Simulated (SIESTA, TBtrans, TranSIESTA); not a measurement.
**Green-function transport: 5 layers of Ta in Cu(111), on the host's in-plane sites (partly relaxed at zero bias, lead layers held)**

A study of how the conductance of 5 layers of Ta in Cu(111), on the host's in-plane sites (partly relaxed at zero bias, lead layers held) changes with the level of theory. The current runs along the third cell vector; the first and last atoms are layers of the leads.

Main program and level: SIESTA 5.4.2, TranSIESTA 5.4.2 and TBtrans 5.4.2; PBE, numerical atomic orbitals (DZP), PseudoDojo norm-conserving files converted to PSML; periodic bulk run, in the first sound run; inputs show where later runs differ.

In doubt: a PseudoDojo file used here is known to give poor structures and forces, which bears on pressures, cells, forces and phonons.

**1. The structure**

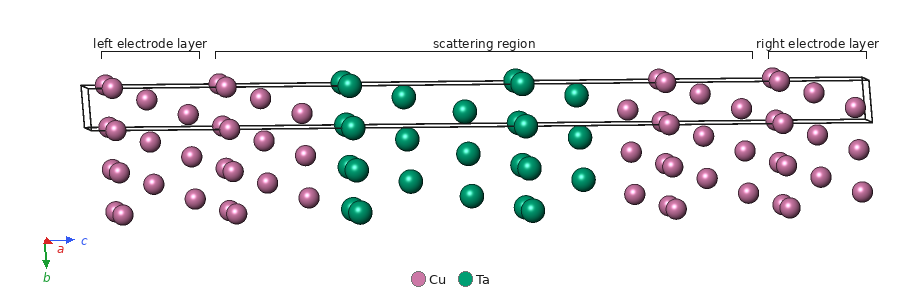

The starting structure, seen from the side, with the c axis across the page (copper pink, tantalum teal). 1×3×1 cells are drawn. Some periodic images of atoms are drawn too.

The cell holds 18 atoms: 13 Cu and 5 Ta. Cell: a = 2.574 Å, b = 2.574 Å, c = 43.266 Å, α = 90.0°, β = 90.0°, γ = 60.0°. Regions: left electrode layer, 3 atoms (3 Cu); scattering region, 12 atoms (7 Cu and 5 Ta); right electrode layer, 3 atoms (3 Cu). The structure's axis is c.

**2. Relaxing the channel**

The cell was put together by a script, and a conductance hangs on how the channel binds, so the channel relaxes first, in a cell of fixed length. The input lists the atoms that are held; the electrode layers are among them, since they must match the electrode run.

The input, RELAX.fdf:

```
SystemLabel RELAX
NumberOfAtoms 18
NumberOfSpecies 2
%block ChemicalSpeciesLabel
  1 29 Cu
  2 73 Ta
%endblock ChemicalSpeciesLabel
LatticeConstant 1.0 Ang
%block LatticeVectors
  2.573869 0.000000 0.000000
  1.286934 2.229036 0.000000
  0.000000 0.000000 43.266182
%endblock LatticeVectors
AtomicCoordinatesFormat Ang
%block AtomicCoordinatesAndAtomicSpecies
  0.000000 0.000000 1.050777 1
  1.286934 0.743012 3.152332 1
  2.573869 1.486024 5.253887 1
  0.000000 0.000000 7.355442 1
  1.286934 0.743012 9.456997 1
  2.573869 1.486024 11.558552 1
  0.000000 0.000000 14.203927 2
  1.286934 0.743012 17.393120 2
  2.573869 1.486024 20.582313 2
  0.000000 0.000000 23.771507 2
  1.286934 0.743012 26.960700 2
  2.573869 1.486024 29.606074 1
  0.000000 0.000000 31.707629 1
  1.286934 0.743012 33.809184 1
  2.573869 1.486024 35.910739 1
  0.000000 0.000000 38.012294 1
  1.286934 0.743012 40.113849 1
  2.573869 1.486024 42.215404 1
%endblock AtomicCoordinatesAndAtomicSpecies
XC.Functional GGA
XC.Authors PBE
PAO.BasisSize DZP
PAO.EnergyShift 0.01 Ry
PAO.SplitNorm 0.15
Mesh.Cutoff 250 Ry
ElectronicTemperature 800 K
Spin non-polarized
MaxSCFIterations 70
SCF.MustConverge true
SCF.DM.Tolerance 0.001
SCF.H.Tolerance 0.01 eV
SCF.Mixer.Method Pulay
SCF.Mixer.Weight 0.05
SCF.Mixer.History 10
WriteMullikenPop 1
%block kgrid.MonkhorstPack
  6 0 0 0.0
  0 6 0 0.0
  0 0 2 0.0
%endblock kgrid.MonkhorstPack
Diag.ParallelOverK true
MD.TypeOfRun Broyden
MD.Steps 16
MD.MaxForceTol 0.08 eV/Ang
MD.MaxDispl 0.15 Ang
Geometry.Must.Converge false
WriteForces true
WriteMDXmol true
%block Geometry.Constraints
  atom [1 -- 3]
  atom [16 -- 18]
%endblock Geometry.Constraints
```

Run with:

```bash
> OMP_NUM_THREADS=1 mpirun -n 4 siesta RELAX.fdf > relax.out
```

Log:

```text
[set-up: chosen lines alone; mixer, timer, moment and ruler lines and repeats of a warning are left out throughout]
                           *  WELCOME TO SIESTA  *
reinit: Reading from file RELAX.fdf
reinit: System Label: RELAX
Semicore shell(s) with  8 electrons included in the valence for Cu
Semicore shell(s) with  8 electrons included in the valence for Ta
%block PAO.Basis                 # Define Basis set
# WARNING: This information might be incomplete!
Cu                    5                    # Species label, number of l-shells
 n=3   0   1                         # n, l, Nzeta
   2.152
   1.000
 n=4   0   2                         # n, l, Nzeta
   6.292      4.520
   1.000      1.000
 n=3   1   1                         # n, l, Nzeta
   2.384
   1.000
 n=4   1   1                         # n, l, Nzeta
   6.292
   1.000
 n=3   2   2                         # n, l, Nzeta
   4.057      2.474
   1.000      1.000
Ta                    5                    # Species label, number of l-shells
 n=5   0   1                         # n, l, Nzeta
   2.856
   1.000
 n=6   0   2                         # n, l, Nzeta
   6.776      5.012
[... further lines left out ...]
   scf:   66   232060.602999    85438.429695    85438.293364 36.878837 -6.359641**********
   scf:   67   -69509.303585    -4679.528412    -4679.874357 40.181423 -4.479047**********
   scf:   68   -63627.979703   -40092.298023   -40092.372025 19.022088 -4.046971**********
   scf:   69   -48292.109822   -51570.186263   -51570.323984 10.778317 -2.574399**********
   scf:   70   -64729.228848   -59120.093701   -59120.404504  2.803456 -2.731148**********
SCF_NOT_CONV: SCF did not converge in maximum number of steps (required).
[...]
Stopping Program from Node:    0
```

Run time: 13 min. Hardware: 4 MPI ranks of Arm Neoverse V1, shared host; peak memory 0.98 GiB.

No converged result was reached; the numbers in the log don't describe the system.

One of the self-consistent cycles on the way hit its cap; the geometry one move past that of the least force is carried on.

**3. Bulk run of the lead**

This step: PBE, numerical atomic orbitals (DZP), PseudoDojo norm-conserving files converted to PSML; periodic bulk run (SIESTA 5.4.2).

System of this step: principal layer of the lead. Symmetry: Fm-3m, No. 225, cubic system. The conventional cell has a = 3.640 Å, b = 3.640 Å, c = 3.640 Å, α = 90.00°, β = 90.00°, γ = 90.00°. Nearest to Cu lie 12 Cu at 2.57 Å.

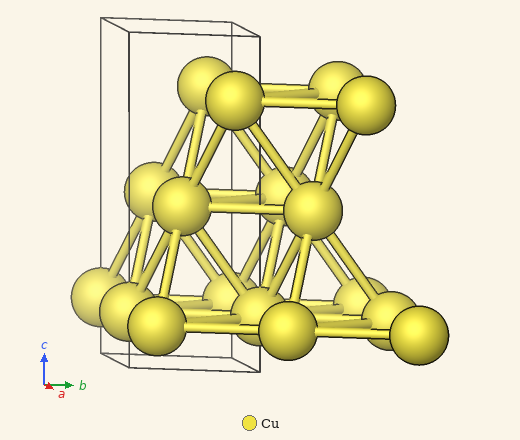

The cell of this step (copper yellow). 2×2×1 cells are drawn. Some periodic images of atoms are drawn too.

The half-infinite leads enter through self-energies, which come from the Hamiltonian of one bulk principal layer. This run also gives the lead's Fermi level, to which the junction is matched.

The input, ELEC.fdf:

```
SystemLabel ELEC
NumberOfAtoms 3
NumberOfSpecies 2
%block ChemicalSpeciesLabel
  1 29 Cu
  2 73 Ta
%endblock ChemicalSpeciesLabel
LatticeConstant 1.0 Ang
%block LatticeVectors
  2.573869 0.000000 0.000000
  1.286934 2.229036 0.000000
  0.000000 0.000000 6.304665
%endblock LatticeVectors
AtomicCoordinatesFormat Ang
%block AtomicCoordinatesAndAtomicSpecies
  0.000000 0.000000 1.050777 1
  1.286934 0.743012 3.152332 1
  2.573869 1.486024 5.253887 1
%endblock AtomicCoordinatesAndAtomicSpecies
XC.Functional GGA
XC.Authors PBE
PAO.BasisSize DZP
PAO.EnergyShift 0.01 Ry
PAO.SplitNorm 0.15
Mesh.Cutoff 300 Ry
ElectronicTemperature 300 K
Spin non-polarized
MaxSCFIterations 200
SCF.MustConverge true
SCF.DM.Tolerance 0.0001
SCF.H.Tolerance 0.001 eV
SCF.Mixer.Method Pulay
SCF.Mixer.Weight 0.05
SCF.Mixer.History 10
WriteMullikenPop 1
%block kgrid.MonkhorstPack
  10 0 0 0.0
  0 10 0 0.0
  0 0 16 0.0
%endblock kgrid.MonkhorstPack
Diag.ParallelOverK true
TS.HS.Save true
TS.DE.Save true
```

Run with:

```bash
> OMP_NUM_THREADS=1 mpirun -n 4 siesta ELEC.fdf > dzp.lead.out
```

Log:

```text
[set-up: chosen lines alone; mixer, timer, moment and ruler lines and repeats of a warning are left out throughout]
                           *  WELCOME TO SIESTA  *
reinit: Reading from file ELEC.fdf
reinit: System Label: ELEC
Semicore shell(s) with  8 electrons included in the valence for Cu
Semicore shell(s) with  8 electrons included in the valence for Ta
%block PAO.Basis                 # Define Basis set
# WARNING: This information might be incomplete!
Cu                    5                    # Species label, number of l-shells
 n=3   0   1                         # n, l, Nzeta
   2.152
   1.000
 n=4   0   2                         # n, l, Nzeta
   6.292      4.520
   1.000      1.000
 n=3   1   1                         # n, l, Nzeta
   2.384
   1.000
 n=4   1   1                         # n, l, Nzeta
   6.292
   1.000
 n=3   2   2                         # n, l, Nzeta
   4.057      2.474
   1.000      1.000
Ta                    5                    # Species label, number of l-shells
 n=5   0   1                         # n, l, Nzeta
   2.856
   1.000
 n=6   0   2                         # n, l, Nzeta
   6.776      5.012
   1.000      1.000
 n=5   1   1                         # n, l, Nzeta
   3.407
   1.000
 n=6   1   1                         # n, l, Nzeta
   6.776
   1.000
 n=5   2   2                         # n, l, Nzeta
   6.057      4.231
   1.000      1.000
%endblock PAO.Basis
siesta: System type = bulk
initatomlists: Number of atoms, orbitals, and projectors:      3    57    54
redata: Spin configuration                          = none
redata: Mesh Cutoff                                 =   300.0000 Ry
redata: Max. number of SCF Iter                     =      200
Total number of electrons:    57.000000
siesta: k-grid: Number of k-points = 860
Attempting to read DM from file... Failed...
InitMesh: MESH = 24 x 24 x 72 = 41472
InitMesh: Mesh cutoff (required, used) =   300.000   320.398 Ry
[...]
iscf     Eharris(eV)        E_KS(eV)     FreeEng(eV)     dDmax    Ef(eV) dHmax(eV)
   scf:    1   -15344.131937   -15433.377579   -15433.385290  1.852031  3.752233 26.736284
   scf:    2   -15457.492676   -15445.823510   -15445.830769  0.358534  2.918923 22.424273
   scf:    3   -15483.107431   -15474.978180   -15474.980257  1.241837 -0.849146  0.224823
   scf:    4   -15474.995008   -15474.990156   -15474.992374  0.023111 -0.817094  0.262112
   scf:    5   -15474.980132   -15474.987189   -15474.989606  0.070566 -0.986134  0.273293
   scf:    6   -15474.995264   -15474.992288   -15474.994626  0.016340 -0.992355  0.074581
   scf:    7   -15474.987157   -15474.990872   -15474.993134  0.008142 -1.040005  0.177979
   scf:    8   -15474.993247   -15474.992580   -15474.994893  0.005737 -1.014231  0.011071
mix: Pulay -- inversion failed, > SVD [rank/size] 4 / 7
   scf:    9   -15474.992582   -15474.992583   -15474.994900  0.000868 -1.014512  0.002954
   scf:   10   -15474.992583   -15474.992583   -15474.994900  0.000024 -1.014362  0.002208
   scf:   11   -15474.992583   -15474.992583   -15474.994900  0.000024 -1.014256  0.002043
   scf:   12   -15474.992583   -15474.992583   -15474.994900  0.000310 -1.012719  0.000623
   scf:   13   -15474.992583   -15474.992584   -15474.994899  0.000277 -1.013174  0.003967
   scf:   14   -15474.992583   -15474.992583   -15474.994900  0.000167 -1.012782  0.000613
   scf:   15   -15474.992583   -15474.992583   -15474.994900  0.000033 -1.012716  0.000002
SCF Convergence by DM+H criterion
max |DM_out - DM_in|         :     0.0000325302
max |H_out - H_in|      (eV) :     0.0000022302
SCF cycle converged after 15 iterations
[...]
siesta: E_KS(eV) =           -15474.9926
[...]
Max    0.000018    constrained
[...]
siesta: Final energy (eV):
siesta:  Band Struct. =   -2094.296909
siesta:       Kinetic =    7095.382599
siesta:       Hartree =    4651.602925
siesta:         Edftu =       0.000000
siesta:       Eso     =       0.000000
siesta:    Ext. field =       0.000000
siesta:         Exch. =   -1806.920002
siesta:         Corr. =     -95.827488
siesta:     Bulk bias =       0.000000
siesta:   Exch.-corr. =   -1902.747491
siesta:  Ion-electron =  -16525.326271
siesta:       Ion-ion =   -8793.904346
siesta:       Ekinion =       0.000000
siesta: D3 dispersion =       0.000000
siesta:         Total =  -15474.992583
siesta:         Fermi =      -1.012716
[...]
WARNING: BASIS_ENTHALPY and BASIS_HARRIS_ENTHALPY files are deprecated. They will be removed in future releases.
[...]
Mulliken Atomic Populations:
Atom #   charge [q] valence [e]  Species
     1    -0.000000   19.000000  Cu
     2     0.000000   19.000000  Cu
     3    -0.000000   19.000000  Cu
--------------------
 Total    -0.000000
[...]
Job completed
Job completed
```

The job ended after 15 s (4 MPI ranks; peak memory 0.66 GiB).

Numbers from this step:

- free energy: -15474.9949 eV
- Fermi energy: -1.013 eV
- orbitals: 57
- largest coupling past the next principal layer: 0 eV

SIESTA lists orbital radii in bohr. The longest on the lead's atoms, 6.29 bohr, is 3.33 Å, so two such orbitals overlap up to 6.66 Å; the nearest atoms of layers two apart are 8.54 Å apart. The projectors of the pseudopotentials let the Hamiltonian reach a little farther than the overlap.

The open system couples each principal layer to its neighbours alone. The stored Hamiltonian has no element past the next layer.

(Part 1 of 4 ends here.)

[Logs are printed without paths, hosts, clocks, repeated set-up lines and the standing remarks that a program may print on its own settings, such as how far it seeks lower states.]

[Hosts, paths, dates, database ids (printed as entryN), source tags and the programs' standing remarks are cut or masked in the printed files.]

[The hand estimate by Mott's formula is printed only where it lies within 25 % of the full integral.]
